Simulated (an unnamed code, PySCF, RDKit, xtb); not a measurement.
# CH5AlGeSi: from the formula to a structure, part 3 of 3

Given the formula CH5AlGeSi and nothing else, which arrangement of the atoms is the most stable in the gas at 400 K, and what are its properties?

xtb, the unnamed code and PySCF; isolated molecules.

### 13 Density, orbitals and dipole (PBE0/def2-TZVPD)

Contents of input.yaml:

```yaml
crystal:
  periodic: [false, false, false]
  atoms:
    - symbol: C
      position_ang: [-0.465144, -1.269198, 0.619930]
    - symbol: Al
      position_ang: [-0.459313, -1.585994, -1.340452]
    - symbol: Ge
      position_ang: [1.670210, -0.091808, -1.936598]
    - symbol: Si
      position_ang: [1.343294, -0.843589, 0.262028]
    - symbol: H
      position_ang: [-1.063794, -0.405154, 0.944385]
    - symbol: H
      position_ang: [-0.637495, -2.124070, 1.291258]
    - symbol: H
      position_ang: [-1.192916, -2.580707, -2.314818]
    - symbol: H
      position_ang: [-0.112825, 0.017766, -1.967029]
    - symbol: H
      position_ang: [2.365742, -1.670146, 0.978717]
basis:
  gaussian: {orbitals: def2-TZVPD}
output: {forces: true, orbitals: {seedname: orbitals}}
hamiltonian: {xc: pbe0}
```

Launch:

```bash
$ dft run input.yaml --threads 2 --pin off --max-ram 4350MiB --events-out events.jsonl --progress --plain --runs-dir runs
```

Log, cut to the lines that bear on the results:

```text
Warning: RAYON_NUM_THREADS=2 ignored (pool sized by the plan → 2); use --threads N
Functional definition: PBE0
  name "PBE0"
[...]
1445 factors; their error is unknown
[...]
mean field -72096.45030216 eV, -2649.4956798753 hartree, gradient 5.3e-5 eV, S^2 0.000000; 0 other end points of the search recorded, 0 dependent functions left out
[...]
reference -72096.45034253 eV, -2649.4956813587 hartree; 35, 35 occupied and 187, 187 virtual orbitals, 1445 factors
[...]
Atom 4 at    -1.063794    -0.405154     0.944385 Å, force     0.187255    -0.246911    -0.103409 eV/Å
Atom 5 at    -0.637495    -2.124070     1.291258 Å, force     0.056649     0.242324    -0.201730 eV/Å
Atom 6 at    -1.192916    -2.580707    -2.314818 Å, force    -0.035166    -0.015655    -0.013296 eV/Å
Atom 7 at    -0.112825     0.017766    -1.967029 Å, force     0.165029     0.071283     0.006518 eV/Å
Atom 8 at     2.365742    -1.670146     0.978717 Å, force    -0.035946     0.066369    -0.016696 eV/Å
Dipole moment:    -0.139451    -0.072860     0.234673 e Å
```

It took 19 s on 2 threads of Intel Xeon at 2.50GHz (Skylake/Cascade Lake), shared host; peak memory 0.71 GiB.

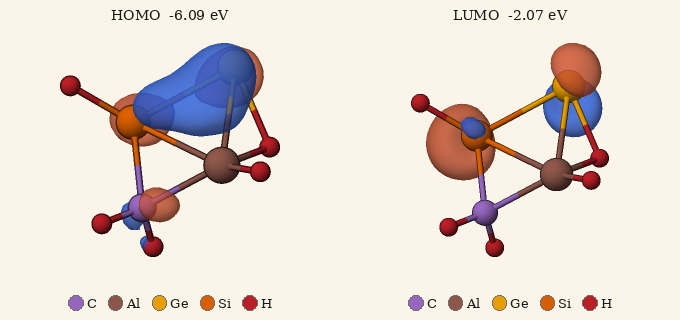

Frontier orbitals of this run, surfaces at ±0.2 Å^-3/2.

### 14 Frequencies after a tight-binding relaxation (GFN2-xTB)

Contents of start.xyz:

```xyz
9
c236a
C     -0.465144    -1.269198     0.619930
Al    -0.459313    -1.585994    -1.340452
Ge     1.670210    -0.091808    -1.936598
Si     1.343294    -0.843589     0.262028
H     -1.063794    -0.405154     0.944385
H     -0.637495    -2.124070     1.291258
H     -1.192916    -2.580707    -2.314818
H     -0.112825     0.017766    -1.967029
H      2.365742    -1.670146     0.978717
```

Launch:

```bash
$ xtb start.xyz --gfn 2 --ohess tight
```

Log, cut to the lines that bear on the results:

```text
[...]
         ::                     SUMMARY                     ::
         :::::::::::::::::::::::::::::::::::::::::::::::::::::
         :: total energy              -9.355210085831 Eh    ::
         :: gradient norm              0.000341987683 Eh/a0 ::
         :: HOMO-LUMO gap              1.448962061198 eV    ::
         ::.................................................::
         :: SCC energy                -9.430357962224 Eh    ::
         :: -> isotropic ES            0.029329622534 Eh    ::
         :: -> anisotropic ES          0.000028857672 Eh    ::
         :: -> anisotropic XC         -0.006004759705 Eh    ::
         :: -> dispersion             -0.007023346136 Eh    ::
         :: repulsion energy           0.075147876393 Eh    ::
         :: add. restraining           0.000000000000 Eh    ::
         :: total charge               0.000000000000 e     ::
         :::::::::::::::::::::::::::::::::::::::::::::::::::::
[...]
          | TOTAL ENERGY               -9.355210085808 Eh   |
          | TOTAL ENTHALPY             -9.303156625008 Eh   |
          | TOTAL FREE ENERGY          -9.342755682860 Eh   |
          | GRADIENT NORM               0.000341836672 Eh/α |
[...]
```

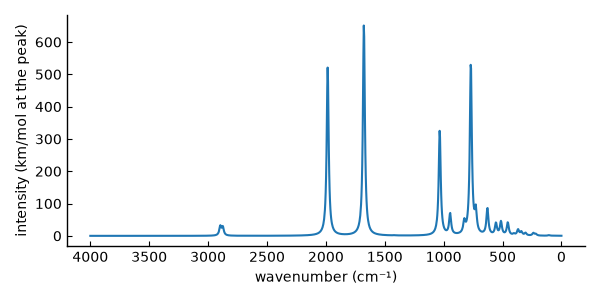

Harmonic infrared spectrum, unscaled, lines broadened by 10 cm⁻¹.

### 15 Electronic excitations (TD-CAM-B3LYP/def2-SVPD)

An in-house driver calls PySCF's response routines at TD-CAM-B3LYP/def2-SVPD; it has no typed input.

Log:

```text
coarse grid: 37720 points
cycle   1  E = -2649.6013297596  dE = -4.005e-01  |g| = 4.426e-01  |ddm| = 3.433e+00
cycle   2  E = -2649.5969067613  dE =  4.423e-03  |g| = 4.646e-01  |ddm| = 1.001e+00
cycle   3  E = -2649.6420279974  dE = -4.512e-02  |g| = 5.337e-02  |ddm| = 5.253e-01
cycle   4  E = -2649.6430321443  dE = -1.004e-03  |g| = 2.270e-02  |ddm| = 1.558e-01
cycle   5  E = -2649.6432718639  dE = -2.397e-04  |g| = 3.960e-03  |ddm| = 4.802e-02
cycle   6  E = -2649.6432796008  dE = -7.737e-06  |g| = 1.586e-03  |ddm| = 1.287e-02
final grid: 74928 points
cycle   7  E = -2649.6432710962  dE = -8.645e-07  |g| = 1.511e-03  |ddm| = 5.807e-03
cycle   8  E = -2649.6432711849  dE = -8.868e-08  |g| = 1.587e-03  |ddm| = 5.101e-03
cycle   9  E = -2649.6432720164  dE = -8.315e-07  |g| = 1.272e-04  |ddm| = 2.326e-03
cycle  10  E = -2649.6432720380  dE = -2.157e-08  |g| = 9.213e-05  |ddm| = 5.441e-04
cycle  11  E = -2649.6432720465  dE = -8.536e-09  |g| = 2.351e-05  |ddm| = 5.085e-04
cycle  12  E = -2649.6432720468  dE = -3.088e-10  |g| = 7.794e-06  |ddm| = 6.087e-05
converged SCF energy = -2649.6432720468

Static polarisability (au): isotropic 112.863, principal 85.072 120.869 132.647

Singlet excitations
state   eV       nm        f      main configurations
  1   3.2551    380.9   0.02981   H->L 0.57, H->L+1 0.32
  2   3.4535    359.0   0.01561   H->L+1 0.52, H-1->L 0.31, H->L 0.13
  3   3.8241    324.2   0.08333   H-1->L 0.59, H->L 0.23, H->L+1 0.10
  4   4.3716    283.6   0.01742   H-1->L+1 0.93
  5   4.7305    262.1   0.11157   H->L+2 0.86
  6   5.2005    238.4   0.01096   H-2->L 0.79
  7   5.2858    234.6   0.00833   H->L+4 0.80
  8   5.3483    231.8   0.09466   H->L+3 0.70

Triplet excitations (Tamm-Dancoff, eV): 2.0029 2.8533 3.0698
```

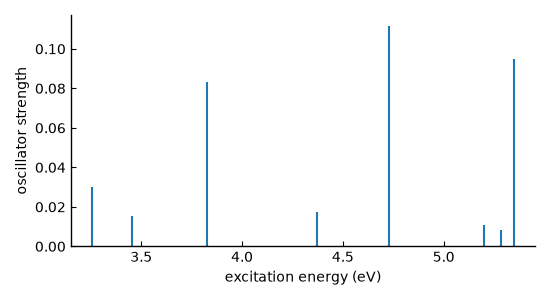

Vertical excitations as sticks.

The roots found:

| excited state | energy (eV) | strength |
| --- | --- | --- |
| 1 | 3.255 | 0.0298 |
| 2 | 3.454 | 0.0156 |
| 3 | 3.824 | 0.0833 |
| 4 | 4.372 | 0.0174 |
| 5 | 4.731 | 0.1116 |
| 6 | 5.200 | 0.0110 |
| 7 | 5.286 | 0.0083 |
| 8 | 5.348 | 0.0947 |

### 16 NMR shieldings (GIAO PBE0/pcSseg-1)

An in-house driver calls PySCF's response routines at GIAO PBE0/pcSseg-1; it has no typed input.

Log:

```text
coarse grid: 37720 points
cycle   1  E = -2649.1463821540  dE = -4.848e-01  |g| = 8.687e-01  |ddm| = 3.030e+00
cycle   2  E = -2649.0398080429  dE =  1.066e-01  |g| = 9.856e-01  |ddm| = 1.326e+00
cycle   3  E = -2649.1947153716  dE = -1.549e-01  |g| = 2.432e-01  |ddm| = 1.251e+00
cycle   4  E = -2649.2161926940  dE = -2.148e-02  |g| = 5.895e-02  |ddm| = 5.152e-01
cycle   5  E = -2649.2174833084  dE = -1.291e-03  |g| = 2.220e-02  |ddm| = 1.286e-01
cycle   6  E = -2649.2176780189  dE = -1.947e-04  |g| = 4.545e-03  |ddm| = 4.100e-02
cycle   7  E = -2649.2176835361  dE = -5.517e-06  |g| = 1.022e-03  |ddm| = 6.739e-03
final grid: 74928 points
cycle   8  E = -2649.2177177168  dE =  9.136e-08  |g| = 1.220e-03  |ddm| = 4.520e-03
cycle   9  E = -2649.2177171191  dE =  5.977e-07  |g| = 1.898e-03  |ddm| = 5.431e-03
cycle  10  E = -2649.2177181879  dE = -1.069e-06  |g| = 3.054e-04  |ddm| = 3.378e-03
cycle  11  E = -2649.2177182184  dE = -3.042e-08  |g| = 5.076e-05  |ddm| = 4.501e-04
cycle  12  E = -2649.2177182193  dE = -9.381e-10  |g| = 6.454e-06  |ddm| = 8.144e-05
converged SCF energy = -2649.2177182193

GIAO shielding tensors (ppm)
atom      isotropic    diamagn.    paramagn.     s11        s22        s33       span
  0 C      153.608     256.130    -102.522     86.774    162.742    211.308    124.535
  1 Al     355.659     796.682    -441.023    214.600    344.620    507.757    293.157
  2 Ge     800.051    2758.456   -1958.405    -92.183    902.568   1589.767   1681.950
  3 Si     135.794     881.931    -746.136   -327.142    327.109    407.415    734.556
  4 H       28.171      31.519      -3.348     24.950     25.699     33.864      8.914
  5 H       29.672      29.464       0.209     23.050     26.282     39.685     16.634
  6 H       25.959      27.524      -1.565     22.784     24.071     31.022      8.238
  7 H       30.376      31.571      -1.195     26.206     31.541     33.381      7.175
  8 H       23.767      28.259      -4.492     19.927     22.547     28.827      8.900
```

Isotropic shieldings (absolute, not shifts):

| atoms | shielding (ppm) |
| --- | --- |
| C1 | 153.6 |
| Al2 | 355.7 |
| Ge3 | 800.1 |
| Si4 | 135.8 |
| H5 | 28.17 |
| H6 | 29.67 |
| H7 | 25.96 |
| H8 | 30.38 |
| H9 | 23.77 |

### 17 The cation at the same geometry (PBE0/def2-TZVPD)

Contents of input.yaml:

```yaml
basis:
  gaussian: {orbitals: def2-TZVPD}
crystal:
  periodic: [false, false, false]
  atoms:
    - {symbol: C, position_ang: [-0.465144, -1.269198, 0.619930]}
    - {symbol: Al, position_ang: [-0.459313, -1.585994, -1.340452]}
    - {symbol: Ge, position_ang: [1.670210, -0.091808, -1.936598]}
    - {symbol: Si, position_ang: [1.343294, -0.843589, 0.262028]}
    - {symbol: H, position_ang: [-1.063794, -0.405154, 0.944385]}
    - {symbol: H, position_ang: [-0.637495, -2.124070, 1.291258]}
    - {symbol: H, position_ang: [-1.192916, -2.580707, -2.314818]}
    - {symbol: H, position_ang: [-0.112825, 0.017766, -1.967029]}
    - {symbol: H, position_ang: [2.365742, -1.670146, 0.978717]}
total_charge: 1
magnetization: {spin_polarized: true, initial_magnetization: 1}
hamiltonian: {xc: pbe0}
```

Launch:

```bash
$ dft run input.yaml --threads 2 --pin off --max-ram 4350MiB --events-out events.jsonl --progress --plain --runs-dir runs
```

Log, cut to the lines that bear on the results:

```text
Warning: RAYON_NUM_THREADS=2 ignored (pool sized by the plan → 2); use --threads N
[... 2 set-up lines as earlier in the session ...]
[...]
1445 factors; their error is unknown
[...]
mean field -72088.63041360 eV, -2649.2083042710 hartree, gradient 1.5e-5 eV, S^2 0.756854; 2 other end points of the search recorded, 0 dependent functions left out
reference -72088.63045207 eV, -2649.2083056848 hartree; 35, 34 occupied and 187, 188 virtual orbitals, 1445 factors
Total energy: -72088.63045207 eV, -2649.2083056848 hartree
```

Run time: 35 s. Hardware: 2 threads of Intel Xeon at 2.50GHz (Skylake/Cascade Lake), shared host; peak memory 0.89 GiB.

Difference from the parent: 7.82 eV.

### 18 The anion at the same geometry (PBE0/def2-TZVPD)

input.yaml: that of step 17 with these lines changed.

```diff
@@ -1,3 +1 @@
-basis:
-  gaussian: {orbitals: def2-TZVPD}
 crystal:
@@ -14,4 +12,12 @@
     - {symbol: H, position_ang: [2.365742, -1.670146, 0.978717]}
-total_charge: 1
-magnetization: {spin_polarized: true, initial_magnetization: 1}
-hamiltonian: {xc: pbe0}
+basis:
+  gaussian:
+    orbitals: def2-TZVPD
+total_charge: -1
+magnetization:
+  spin_polarized: true
+  initial_magnetization: 1
+hamiltonian:
+  xc: pbe0
+scf:
+  lower_state_search: off
```

Launch:

```bash
$ dft run input.yaml --threads 2 --pin off --max-ram 4350MiB --events-out events.jsonl --progress --plain --runs-dir runs
```

Log, cut to the lines that bear on the results:

```text
Warning: RAYON_NUM_THREADS=2 ignored (pool sized by the plan → 2); use --threads N
[... 2 set-up lines as earlier in the session ...]
[...]
1445 factors; their error is unknown
[...]
mean field -72097.00110480 eV, -2649.5159214989 hartree, gradient 6.7e-6 eV, S^2 0.774466; 0 other end points of the search recorded, 0 dependent functions left out
reference -72097.00114994 eV, -2649.5159231578 hartree; 36, 35 occupied and 186, 187 virtual orbitals, 1445 factors
Total energy: -72097.00114994 eV, -2649.5159231578 hartree
Checks for a lower state left out: stability, starts, cluster_reference, orbital_swaps, neighbouring_geometries, increment
```

It took 20 s on 2 threads of Intel Xeon at 2.50GHz (Skylake/Cascade Lake), shared host; peak memory 0.79 GiB.

Parent less the species with the added electron: 0.55 eV.

### 19 The triplet at the same geometry (PBE0/def2-TZVPD)

input.yaml: that of step 18 with these lines changed.

```diff
@@ -1 +1,4 @@
+basis:
+  gaussian:
+    orbitals: def2-TZVPD
 crystal:
@@ -12,12 +15,6 @@
     - {symbol: H, position_ang: [2.365742, -1.670146, 0.978717]}
-basis:
-  gaussian:
-    orbitals: def2-TZVPD
-total_charge: -1
 magnetization:
   spin_polarized: true
-  initial_magnetization: 1
+  initial_magnetization: 2
 hamiltonian:
-  xc: pbe0
-scf:
-  lower_state_search: off
+  xc: {name: PBE0}
```

Launch:

```bash
$ dft run input.yaml --threads 2 --pin off --max-ram 4350MiB --events-out events.jsonl --progress --plain --runs-dir runs
```

Log, cut to the lines that bear on the results:

```text
Warning: RAYON_NUM_THREADS=2 ignored (pool sized by the plan → 2); use --threads N
[... 2 set-up lines as earlier in the session ...]
[...]
1445 factors; their error is unknown
[...]
mean field -72094.50862636 eV, -2649.4243246058 hartree, gradient 2.5e-5 eV, S^2 2.013244; 4 other end points of the search recorded, 0 dependent functions left out
reference -72094.50867196 eV, -2649.4243262812 hartree; 36, 34 occupied and 186, 188 virtual orbitals, 1445 factors
Total energy: -72094.50867196 eV, -2649.4243262812 hartree
```

Run time: 41 s. Hardware: 2 threads of Intel Xeon at 2.50GHz (Skylake/Cascade Lake), shared host; peak memory 0.9 GiB.

It lies 1.94 eV above the singlet.

### 20 What came out

This closing draws on all 3 parts.

| quantity | value |
| --- | --- |
| lowest structure found | hydrogen-bridged, singlet, C1 |
| next finalist | [H]1[AlH]2[SiH][CH2][Ge]12 ‡, singlet, 3.3 kcal/mol higher in G |
| share at equilibrium, among the finalists | 97.7 % |
| funnel | 82 starts, 65 minima at GFN2-xTB, 20 screening runs, 6 relaxed, 3 ranked |
| harmonic wavenumbers, lowest and highest (B3LYP-D3(BJ)/def2-SVP) | 174 and 3146 cm⁻¹ |
| rotational constants, same geometry | 0.1547, 0.06752, 0.0494 cm⁻¹ |
| dipole moment (PBE0/def2-TZVPD) | 1.36 D |
| HOMO energy (PBE0/def2-TZVPD) | -6.09 eV |
| LUMO energy (PBE0/def2-TZVPD) | -2.07 eV |
| HOMO–LUMO gap (PBE0/def2-TZVPD) | 4.02 eV |
| lowest excitation (TD-CAM-B3LYP/def2-SVPD) | 3.26 eV (f = 0.030) |
| strongest of the states computed, same level | 4.73 eV (f = 0.112) |
| lowest triplet excitation, same level, Tamm-Dancoff | 2.00 eV |
| vertical ionisation energy | 7.82 eV |
| vertical electron affinity | 0.55 eV |
| vertical triplet less singlet | +1.94 eV |

In words: a hydrogen-bridged structure, in which H8 bridges Al2 and Ge3 (1.756 and 1.787 Å) comes out lowest. The margin of 3.3 kcal/mol over the next finalist is beyond the usual error of the last level; it says nothing of structures that weren't ranked. B3LYP-D3(BJ)/def2-SVP and MP2/def2-SVP already put its bonding pattern lowest among the structures in one piece; HF/def2-SVP favours the singlet [CH3][Si]1[AlH][H][Ge]1 ‡. 19 minima inside the window were never screened. Lowest found is not proven lowest: the search is finite, and each finalist counts with one conformer. Patterns outside the rules of the enumeration were met only by chance.

‡ marks the bonded skeleton alone, with all bonds drawn single: no Lewis structure was assigned that passes a check against the bond lengths.
